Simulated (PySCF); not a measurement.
**C$_{2}$H$_{9}$AlO: polarizability calculation**

C$_{2}$H$_{9}$AlO, SMILES C[O+](C)[AlH3-], computed with PBE/cc-pVDZ, RKS (PySCF 2.14.0).

The run did not end well. The geometry comes from this level: PBE0-D4/def2-TZVP.

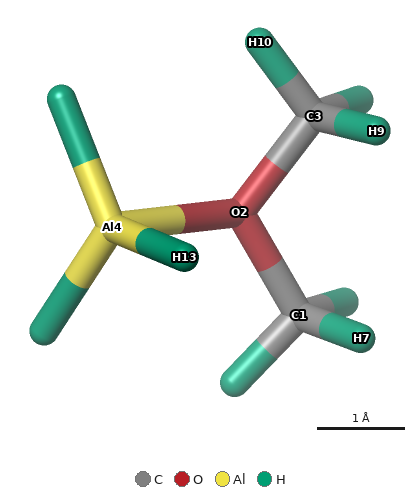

Figure 1. The structure (stick view, seen at a tilt; atoms are numbered from 1 in the order of the input). Sticks mark near contacts. Bond lengths as drawn: Al–H 1.60 to 1.61 Å, Al–O 1.98 Å, C–H 1.09 Å and C–O 1.43 Å.

## Input (job.py)
```python
import numpy
from pyscf import gto, dft
from pyscf.prop.polarizability import rks

molecule = gto.M(
    atom='''
C     -0.125900     1.186800    -0.841900
O     -0.308900     0.164400     0.133800
C      0.392100     0.416100     1.348700
Al    -0.343900    -1.706300    -0.517300
H     -0.717000     0.903500    -1.710600
H     -0.480900     2.137300    -0.437700
H      0.930200     1.262700    -1.115700
H      0.042900     1.358300     1.776700
H      1.468600     0.461800     1.160900
H      0.165400    -0.409200     2.020700
H     -1.404300    -1.526600    -1.700800
H     -0.793800    -2.422300     0.840100
H      1.196100    -1.861300    -0.942200
''',
    max_memory=1860,
    verbose=3,
    spin=0,
    charge=0,
    basis='cc-pvdz',
)

mf = dft.RKS(molecule, xc='pbe')
mf.grids.level = 5
mf.conv_tol = 1e-10
mf.kernel()
if not mf.converged:
    mf = mf.newton().run(mf.mo_coeff, mf.mo_occ)

energy = mf.e_tot
print('E(%s) = %.9f' % ('PBE', energy))
pol = rks.Polarizability(mf)
alpha = pol.polarizability()
print('isotropic polarizability %.4f bohr^3' % (numpy.trace(alpha) / 3))
alpha_w = pol.polarizability_with_freq(freq=0.0774)
```

Launch command:
```bash
OMP_NUM_THREADS=1 python job.py
```

## Output
```
converged SCF energy = -398.899740160917
E(PBE) = -398.899740161
isotropic polarizability 56.6693 bohr^3
```

## Outcome

- outcome: stopped at the time limit
- basis functions: 105
- hardware: 1 thread of Arm Neoverse V1, 24 GiB of memory available, shared host
- wall time: 8.2 min
- peak memory: 0.68 GiB

## What went wrong

The run was cut off by its time limit, so the output is incomplete.
